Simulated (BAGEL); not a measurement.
# GeH2BrF (SMILES [F][GeH2][Br]): HF/aug-cc-pVDZ (density fitting with qzvpp-jkfit)

Aim: the vertical ionisation energy of GeH2BrF at HF/aug-cc-pVDZ (density fitting with qzvpp-jkfit), from 2 runs. 

The results are computed with BAGEL 1.2.2.

## Step 1: The structure to begin with

The species is GeH2BrF (5 atoms), meant as a singlet with charge 0. As SMILES, `[F][GeH2][Br]`. The shape is that of a PBE0-D4/def2-TZVP optimisation.

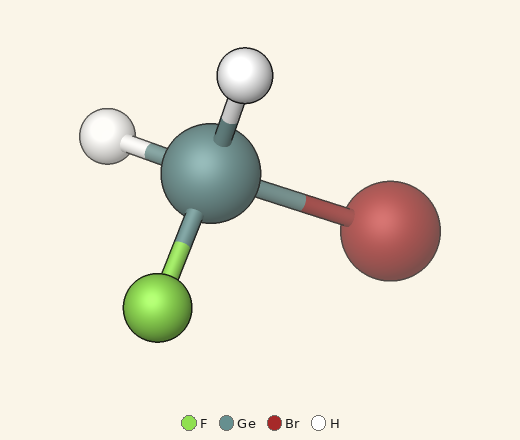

The structure, seen from a chosen angle (fluorine green, germanium teal, bromine red, hydrogen white).

## Step 2: The energy at HF/aug-cc-pVDZ (density fitting with qzvpp-jkfit)

calc.json

```json
{ "bagel" : [

{
  "title" : "molecule",
  "basis" : "aug-cc-pvdz.json",
  "df_basis" : "qzvpp-jkfit",
  "angstrom" : true,
  "geometry" : [
    { "atom" : "F", "xyz" : [      -1.404200,      -0.636400,       0.708300 ] },
    { "atom" : "Ge", "xyz" : [      -0.067600,       0.121600,      -0.088700 ] },
    { "atom" : "Br", "xyz" : [       1.786000,      -1.117800,       0.415200 ] },
    { "atom" : "H", "xyz" : [       0.076200,       1.519100,       0.514700 ] },
    { "atom" : "H", "xyz" : [      -0.340400,       0.039900,      -1.590900 ] }
  ]
},

{ "title" : "hf" },

{ "title" : "print", "file" : "orbitals.molden", "orbitals" : true }

]}
```

The basis set aug-cc-pVDZ is read from a file made from the Basis Set Exchange's data (not shown).

Started as:

```console
$ BAGEL_NUM_THREADS=1 BAGEL calc.json > calc.out
```

The program printed:

```text
* using 1 threads per process

  ===============================================================
  ===============================================================

  *** Geometry ***

  { "atom" : "F", "xyz" : [     -2.653553,     -1.202622,      1.338493 ] },
  { "atom" : "Ge", "xyz" : [     -0.127745,      0.229791,     -0.167619 ] },
  { "atom" : "Br", "xyz" : [      3.375051,     -2.112336,      0.784614 ] },
  { "atom" : "H", "xyz" : [      0.143997,      2.870683,      0.972642 ] },
  { "atom" : "H", "xyz" : [     -0.643263,      0.075400,     -3.006365 ] },

  Number of auxiliary basis functions:      645

  Since a DF basis is specified, we compute 2- and 3-index integrals:
    o Being stored without compression. Storage requirement is 0.066 GB

  Number of basis functions:      113
  Number of electrons      :       78

    * METHOD: MOLECULE                             0.77

  *** RHF ***

  === Nuclear Repulsion ===
   436.5286569406

      * DIIS with orbital gradients will be used.

  === RHF iteration (aug-cc-pvdz.json) ===
      0      -4748.21349021          0.01374383           0.33
      1      -4748.32241842          0.01069748           0.31
      2      -4748.41802183          0.00106068           0.21
      3      -4748.41919578          0.00034578           0.19
      4      -4748.41932997          0.00007187           0.22
      5      -4748.41933771          0.00002095           0.26
      6      -4748.41933852          0.00000457           0.24
      7      -4748.41933856          0.00000106           0.29
      8      -4748.41933856          0.00000046           0.31
      9      -4748.41933856          0.00000012           0.31
     10      -4748.41933856          0.00000004           0.32
     11      -4748.41933856          0.00000002           0.30
     12      -4748.41933856          0.00000001           0.31
    * SCF iteration converged.

    * Permanent dipole moment:
           (   -0.145266,    -0.773290,     0.572020) a.u.

    * METHOD: HF                                   4.27

    * METHOD: PRINT                                0.02

  ===============================================================
```

Wall time 5.4 s (1 thread of Intel Xeon 6975P-C (Granite Rapids), shared host); peak memory 0.24 GiB.

## Step 3: The doublet cation at the same level

calc.json: that of step 2 with these lines changed.

```diff
@@ -16,5 +16,13 @@
 
-{ "title" : "hf" },
+{
+  "title" : "uhf",
+  "charge" : 1,
+  "nopen" : 1
+},
 
-{ "title" : "print", "file" : "orbitals.molden", "orbitals" : true }
+{
+  "title" : "print",
+  "file" : "orbitals.molden",
+  "orbitals" : true
+}
```

The basis set aug-cc-pVDZ is read from a file made from the Basis Set Exchange's data (not shown).

Started as:

```console
$ BAGEL_NUM_THREADS=1 BAGEL calc.json > calc.out
```

The program printed:

```text
* using 1 threads per process

  ===============================================================
  ===============================================================

  *** Geometry ***

  { "atom" : "F", "xyz" : [     -2.653553,     -1.202622,      1.338493 ] },
  { "atom" : "Ge", "xyz" : [     -0.127745,      0.229791,     -0.167619 ] },
  { "atom" : "Br", "xyz" : [      3.375051,     -2.112336,      0.784614 ] },
  { "atom" : "H", "xyz" : [      0.143997,      2.870683,      0.972642 ] },
  { "atom" : "H", "xyz" : [     -0.643263,      0.075400,     -3.006365 ] },

  Number of auxiliary basis functions:      645

  Since a DF basis is specified, we compute 2- and 3-index integrals:
    o Being stored without compression. Storage requirement is 0.066 GB

  Number of basis functions:      113
  Number of electrons      :       78

    * METHOD: MOLECULE                             0.79

  *** Open-shell HF ***

  === Nuclear Repulsion ===
   436.5286569406

      * DIIS with orbital gradients will be used.

  === UHF iteration (aug-cc-pvdz.json) ===
      0      -4747.71936901          0.03253845           0.61
      1      -4747.86194115          0.02599470           0.51
      2      -4747.94680964          0.01565785           0.41
      3      -4748.01863637          0.00277955           0.52
      4      -4748.02934148          0.00191636           0.62
      5      -4748.03594832          0.00100393           0.63
      6      -4748.03791068          0.00032868           0.62
      7      -4748.03817980          0.00011638           0.62
      8      -4748.03827724          0.00005505           0.44
      9      -4748.03830917          0.00001659           0.44
     10      -4748.03832558          0.00000926           0.56
     11      -4748.03833227          0.00000524           0.52
     12      -4748.03833390          0.00000177           0.36
     13      -4748.03833391          0.00000047           0.42
     14      -4748.03833392          0.00000012           0.54
     15      -4748.03833392          0.00000004           0.59
     16      -4748.03833392          0.00000002           0.59
     17      -4748.03833392          0.00000002           0.56
     18      -4748.03833392          0.00000001           0.50
     19      -4748.03833392          0.00000001           0.43
    * SCF iteration converged.

    * S^2 (UHF) is 0.7583

    * Permanent dipole moment:
           (   -1.355170,    -0.335665,     0.503990) a.u.

    * METHOD: UHF                                 11.15

    * METHOD: PRINT                                0.02

  ===============================================================
```

Wall time 12 s (1 thread of Intel Xeon 6975P-C (Granite Rapids), shared host); peak memory 0.24 GiB.

## Step 4: Outcome

Level: HF/aug-cc-pVDZ (density fitting with qzvpp-jkfit).

```
                                          quantity           value
                     singlet GeH2BrF: total energy  -4748.41934 Eh
                    singlet GeH2BrF: dipole moment          2.47 D
                      singlet GeH2BrF: HOMO energy       -11.67 eV
                      singlet GeH2BrF: LUMO energy         1.03 eV
                    singlet GeH2BrF: HOMO–LUMO gap        12.70 eV
                      doublet cation: total energy  -4748.03833 Eh
                              doublet cation: ⟨S²⟩           0.758
vertical ionisation energy (to the doublet cation)       10.368 eV
```

What this shows: The vertical ionisation energy comes to 10.37 eV (1000 kJ/mol). The negative HOMO energy of the first species, 11.67 eV, lies 1.30 eV above that difference.
